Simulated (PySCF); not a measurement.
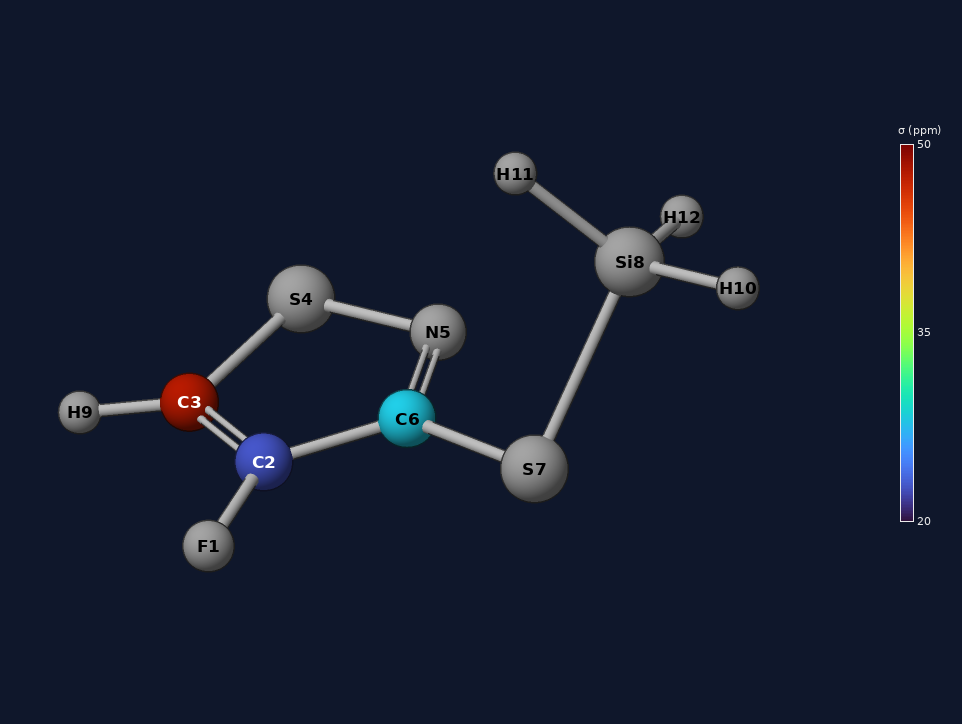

Atoms are coloured by their isotropic NMR shieldings (C only, the others grey). Geometry: an image of a reaction path computed with GFN2-xTB, not a minimum. Properties computed with GIAO PBE0/pcSseg-1 NMR shielding, non-relativistic, gas phase (PySCF 2.14.0).

List the isotropic NMR shieldings of the C atoms.

| atom | σ (ppm) |
| --- | --- |
| C2 | 22.7 |
| C3 | 47.8 |
| C6 | 28.1 |

The PBE0/pcSseg-1 NMR shielding run behind this (12 atoms in its input) needed 21 s on one thread of Arm Neoverse V2, with a peak memory of 0.82 GiB. The host was shared with other jobs.
